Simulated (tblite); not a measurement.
**Geometry relaxation of C₄H₁₂BN₃Si₂ (part 1 of 2)**

C₄H₁₂BN₃Si₂, SMILES N[SiH2]N([SiH3])Bn1cccc1, computed with GFN2-xTB geometry optimisation, gas phase (tblite 0.8.0).

It belongs to a series of runs on one base structure; here: H on B replaced by N-pyrrolyl.

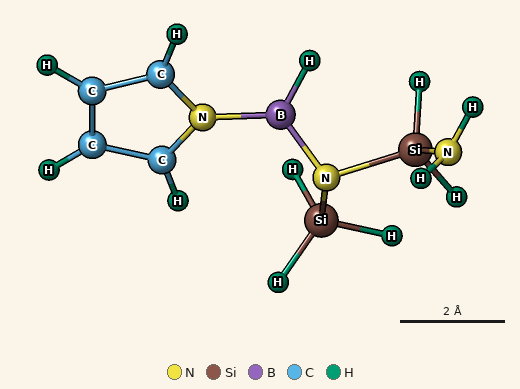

Fig. 1: The structure as given in the input (ball-and-stick view, seen at a tilt).

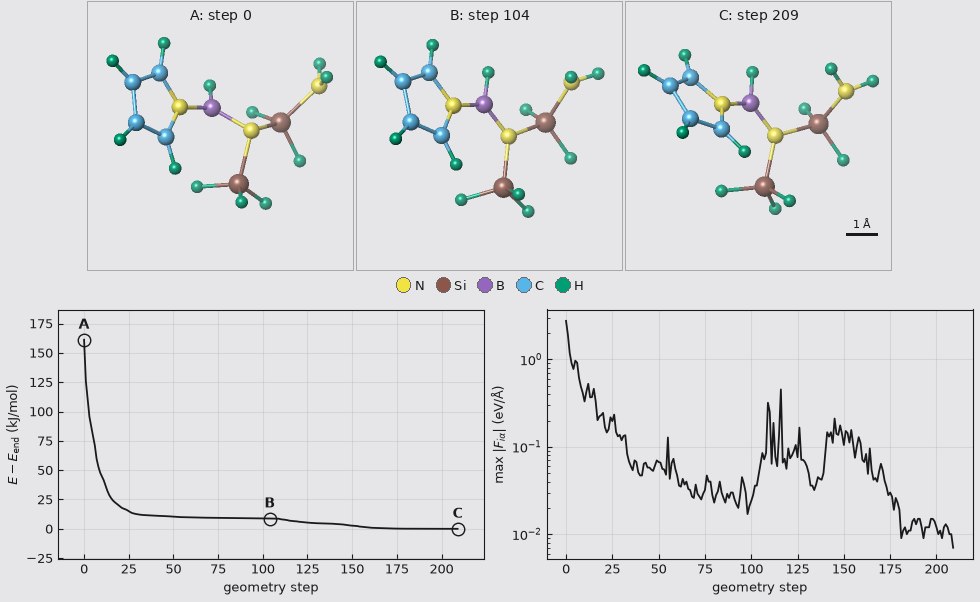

Fig. 2: Frames of the relaxation (ball-and-stick view, seen at a tilt) above the curves, on which the letters mark them (steps are counted from 0).

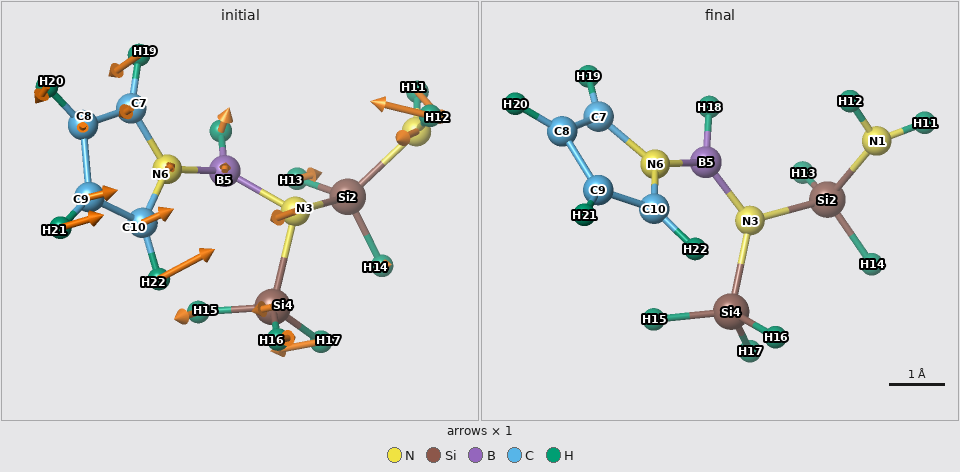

Fig. 3: Before (left) and after (right) the relaxation, at one scale (ball-and-stick view, seen at a tilt). The orange arrows give the displacements, at true length. The largest move after the best rigid fit is that of H11, 1.35 Å. By element the largest moves are H 1.35 Å, N 0.82 Å, C 0.67 Å, Si 0.49 Å, B 0.21 Å. Among the contacts that change: N3–B5 1.509 → 1.409 Å, B5–N6 1.516 → 1.441 Å, N3–Si4 1.817 → 1.749 Å, Si2–N3 1.812 → 1.760 Å. Among the angles that change: Si4–N3–B5 106.2° → 124.8°, Si2–N3–Si4 104.4° → 118.2°, N1–Si2–N3 113.6° → 105.4°. Over 209 geometry steps the energy falls by 161.2 kJ/mol. Largest force component: 2.8 eV/Å at the start, 0.007 eV/Å at the end. (Atoms are counted from 1 in the order of the input.)

The input and output of the run follow.

Input
```
{"job": {"kind": "relax", "xc": "GFN2-xTB", "basis": "xTB"}, "charge": 0, "multiplicity": 1}
N     -3.630900    -1.220900     0.889400
Si    -2.790600     0.043300    -0.003600
N     -1.075500     0.288300     0.526600
Si    -0.792100     2.072200     0.325200
B     -0.156800    -0.397300    -0.455000
N      1.353300    -0.432500    -0.327800
C      2.092800    -1.542000    -0.561300
C      3.437000    -1.242700    -0.341900
C      3.524000     0.073100     0.024700
C      2.206700     0.544200     0.028800
H     -4.123900    -1.922400     0.296900
H     -3.209300    -1.564100     1.751100
H     -2.766000    -0.207200    -1.431300
H     -3.497800     1.305100     0.225700
H     -0.096000     2.245500    -0.967700
H      0.000900     2.611600     1.434400
H     -2.100800     2.717800     0.212500
H     -0.718800    -1.092600    -1.267400
H      1.704100    -2.514400    -0.854600
H      4.259900    -1.943000    -0.450100
H      4.401900     0.628900     0.263000
H      1.967400     1.568700     0.280700
```

The first line tells a small driver script what to run in tblite; the rest is the geometry in Å.

Launch command:
```bash
OMP_NUM_THREADS=1 python <driver script> task.json out
```

Log
```
step      E/eV     max force
  0    -767.46373    2.935
  1    -767.82901    2.091
  2    -767.98594    1.325
  3    -768.14466    0.942
  4    -768.23195    0.822
  5    -768.31409    0.977
  6    -768.39565    0.918
  7    -768.51505    0.890
  8    -768.58509    0.638
  9    -768.63758    0.494
 10    -768.67164    0.461
 11    -768.70544    0.545
 12    -768.75095    0.640
 13    -768.79675    0.424
 14    -768.83313    0.399
 15    -768.85964    0.490
 16    -768.88102    0.353
 17    -768.89643    0.239
 18    -768.90940    0.247
 19    -768.92232    0.300
 20    -768.93586    0.314
 21    -768.94731    0.203
 22    -768.95484    0.176
 23    -768.96079    0.208
 24    -768.96814    0.294
 25    -768.97779    0.254
 26    -768.98752    0.242
 27    -768.99513    0.189
 28    -768.99932    0.168
 29    -769.00291    0.177
 30    -769.00571    0.150
 31    -769.00827    0.136
 32    -769.01028    0.139
 33    -769.01183    0.087
 34    -769.01282    0.083
 35    -769.01359    0.073
 36    -769.01438    0.061
 37    -769.01539    0.077
 38    -769.01648    0.083
 39    -769.01737    0.056
 40    -769.01799    0.051
 41    -769.01860    0.052
 42    -769.01939    0.070
 43    -769.02032    0.075
 44    -769.02110    0.061
 45    -769.02166    0.060
 46    -769.02221    0.061
 47    -769.02300    0.065
 48    -769.02418    0.082
 49    -769.02567    0.093
 50    -769.02711    0.071
 51    -769.02827    0.075
 52    -769.02914    0.065
 53    -769.02986    0.057
 54    -769.03041    0.056
 55    -769.03085    0.139
 56    -769.03135    0.058
 57    -769.03191    0.070
 58    -769.03243    0.077
 59    -769.03288    0.059
 60    -769.03330    0.047
 61    -769.03369    0.037
 62    -769.03405    0.044
 63    -769.03439    0.045
 64    -769.03472    0.045
 65    -769.03499    0.050
 66    -769.03527    0.034
 67    -769.03547    0.033
 68    -769.03571    0.028
 69    -769.03589    0.033
 70    -769.03622    0.044
 71    -769.03647    0.037
 72    -769.03665    0.029
 73    -769.03680    0.031
 74    -769.03700    0.035
 75    -769.03725    0.034
 76    -769.03751    0.047
 77    -769.03773    0.046
 78    -769.03789    0.042
 79    -769.03804    0.034
 80    -769.03819    0.027
 81    -769.03839    0.033
 82    -769.03862    0.035
 83    -769.03888    0.044
 84    -769.03912    0.038
 85    -769.03932    0.028
 86    -769.03945    0.027
 87    -769.03957    0.029
 88    -769.03972    0.029
 89    -769.03993    0.039
 90    -769.04021    0.035
 91    -769.04039    0.030
 92    -769.04053    0.024
 93    -769.04066    0.023
 94    -769.04082    0.033
 95    -769.04097    0.046
 96    -769.04115    0.040
 97    -769.04128    0.032
 98    -769.04143    0.021
 99    -769.04153    0.029
100    -769.04173    0.031
101    -769.04190    0.032
102    -769.04212    0.043
103    -769.04240    0.049
104    -769.04283    0.069
105    -769.04337    0.075
106    -769.04385    0.091
107    -769.04472    0.076
108    -769.04590    0.093
109    -769.04469    0.364
110    -769.04894    0.328
111    -769.05146    0.087
112    -769.05275    0.197
113    -769.05513    0.093
114    -769.05801    0.072
115    -769.06238    0.155
116    -769.06331    0.489
117    -769.06572    0.071
118    -769.06688    0.091
119    -769.06804    0.067
120    -769.07086    0.107
121    -769.07258    0.106
122    -769.07461    0.085
123    -769.07625    0.099
124    -769.07777    0.135
125    -769.07880    0.102
126    -769.07959    0.229
127    -769.08136    0.090
128    -769.08262    0.073
129    -769.08333    0.069
130    -769.08424    0.064
131    -769.08496    0.051
132    -769.08553    0.045
133    -769.08596    0.044
134    -769.08633    0.038
135    -769.08671    0.044
136    -769.08712    0.045
137    -769.08764    0.048
138    -769.08818    0.051
139    -769.08886    0.058
140    -769.08986    0.090
141    -769.09100    0.154
142    -769.09227    0.133
143    -769.09362    0.166
144    -769.09464    0.159
145    -769.09569    0.237
146    -769.09810    0.165
147    -769.10076    0.179
148    -769.10291    0.188
149    -769.10455    0.197
150    -769.10601    0.107
151    -769.10701    0.205
152    -769.10803    0.169
153    -769.10982    0.128
154    -769.11355    0.168
155    -769.11500    0.122
156    -769.11643    0.102
157    -769.11760    0.105
158    -769.11948    0.149
159    -769.12156    0.142
160    -769.12348    0.083
161    -769.12481    0.072
162    -769.12567    0.087
163    -769.12620    0.065
164    -769.12655    0.101
165    -769.12690    0.057
166    -769.12736    0.045
167    -769.12780    0.049
168    -769.12846    0.058
169    -769.12913    0.073
170    -769.12983    0.075
171    -769.13044    0.068
172    -769.13088    0.060
173    -769.13128    0.042
174    -769.13173    0.034
175    -769.13211    0.032
176    -769.13237    0.027
177    -769.13255    0.025
178    -769.13266    0.033
179    -769.13277    0.027
180    -769.13286    0.020
181    -769.13293    0.012
182    -769.13296    0.013
183    -769.13300    0.014
184    -769.13304    0.012
185    -769.13308    0.012
186    -769.13312    0.013
187    -769.13317    0.015
188    -769.13322    0.015
189    -769.13328    0.013
190    -769.13333    0.016
191    -769.13337    0.016
192    -769.13342    0.013
193    -769.13345    0.015
194    -769.13349    0.018
195    -769.13354    0.016
196    -769.13359    0.016
197    -769.13364    0.020
198    -769.13369    0.018
199    -769.13374    0.015
200    -769.13378    0.012
201    -769.13381    0.010
202    -769.13384    0.011
203    -769.13386    0.010
204    -769.13388    0.013
205    -769.13389    0.014
206    -769.13390    0.013
207    -769.13392    0.010
208    -769.13394    0.011
209    -769.13396    0.009
```

Trajectory as extended XYZ (Å, eV, eV/Å), 10 of the 210 frames kept, from step=0 to step=209
```
22
Properties=species:S:1:pos:R:3:forces:R:3 step=0 energy=-767.46373
N    -3.6309   -1.2209    0.8894    0.2730   0.1970  -1.0780
Si   -2.7906    0.0433   -0.0036   -0.2690  -0.8050   1.1200
N    -1.0755    0.2883    0.5266    0.5070   0.8260  -2.7700
Si   -0.7921    2.0722    0.3252    0.4130  -0.7530   0.1810
B    -0.1568   -0.3973   -0.4550   -0.0010  -0.1540   1.5700
N     1.3533   -0.4325   -0.3278   -2.3930   0.1190  -0.2250
C     2.0928   -1.5420   -0.5613    1.4700  -0.8420  -0.2180
C     3.4370   -1.2427   -0.3419   -0.5720  -2.1150  -0.6240
C     3.5240    0.0731    0.0247   -1.4950   1.3220   0.2360
C     2.2067    0.5442    0.0288    1.8430   1.0510   0.6050
H    -4.1239   -1.9224    0.2969    0.8040   0.7020   1.1630
H    -3.2093   -1.5641    1.7511   -0.3500  -0.1570  -0.6310
H    -2.7660   -0.2072   -1.4313   -0.2540  -0.1080  -0.2410
H    -3.4978    1.3051    0.2257   -0.2900  -0.3340   0.1210
H    -0.0960    2.2455   -0.9677   -0.1120   0.2110   0.1700
H     0.0009    2.6116    1.4344   -0.1330  -0.1840  -0.0290
H    -2.1008    2.7178    0.2125    0.3750   0.2870   0.1250
H    -0.7188   -1.0926   -1.2674    0.9490   0.1850   0.4780
H     1.7041   -2.5144   -0.8546   -0.1280   0.5960   0.1220
H     4.2599   -1.9430   -0.4501   -0.3270   0.1880   0.0360
H     4.4019    0.6289    0.2630    0.1110   0.1660   0.0300
H     1.9674    1.5687    0.2807   -0.4210  -0.3980  -0.1440
22
Properties=species:S:1:pos:R:3:forces:R:3 step=23 energy=-768.96079
N    -3.2336   -1.3341    0.7394    0.1320  -0.0790  -0.0180
Si   -2.8406    0.0547   -0.1911    0.1090  -0.0790   0.1590
N    -1.1311    0.5312   -0.1082    0.1180  -0.0040   0.0380
Si   -0.7045    2.2062    0.2090   -0.0010  -0.0920   0.0350
B    -0.1838   -0.4881   -0.3711    0.1330   0.0000  -0.0700
N     1.2658   -0.4361   -0.2797    0.0250  -0.0310   0.0510
C     2.0406   -1.5430   -0.5654   -0.0380  -0.0450   0.0180
C     3.3597   -1.2640   -0.3828   -0.0590  -0.0170   0.0860
C     3.4296    0.0844    0.0432   -0.0560  -0.0210   0.0550
C     2.1507    0.5472    0.1004   -0.0490   0.0410  -0.0590
H    -3.9276   -1.9956    0.4388    0.0180   0.0770  -0.0590
H    -3.0110   -1.4746    1.7094    0.0820   0.1470  -0.0130
H    -3.1825   -0.3352   -1.5519   -0.0100   0.0460  -0.1250
H    -3.5236    1.2460    0.2975   -0.1530   0.0700  -0.0090
H     0.0931    2.7482   -0.9000   -0.0430  -0.0770   0.0360
H     0.0093    2.2578    1.4920   -0.0680   0.0560   0.0140
H    -1.9365    2.9860    0.3195    0.0030   0.0000  -0.0100
H    -0.6024   -1.5259   -0.7290    0.0380  -0.0420   0.0520
H     1.5849   -2.4673   -0.8599   -0.0380   0.0080  -0.0560
H     4.1880   -1.9377   -0.4988   -0.0620   0.0240  -0.0690
H     4.3154    0.6347    0.2991   -0.0150  -0.0200  -0.0440
H     1.8296    1.5245    0.3880   -0.0680   0.0380  -0.0140
```

Timing: the GFN2-xTB geometry optimisation behind this (22 atoms in its input) needed 8.7 s (wall time) on one thread of Intel Xeon at 2.5 GHz, with a peak memory of 0.18 GiB. The host was shared with other jobs.
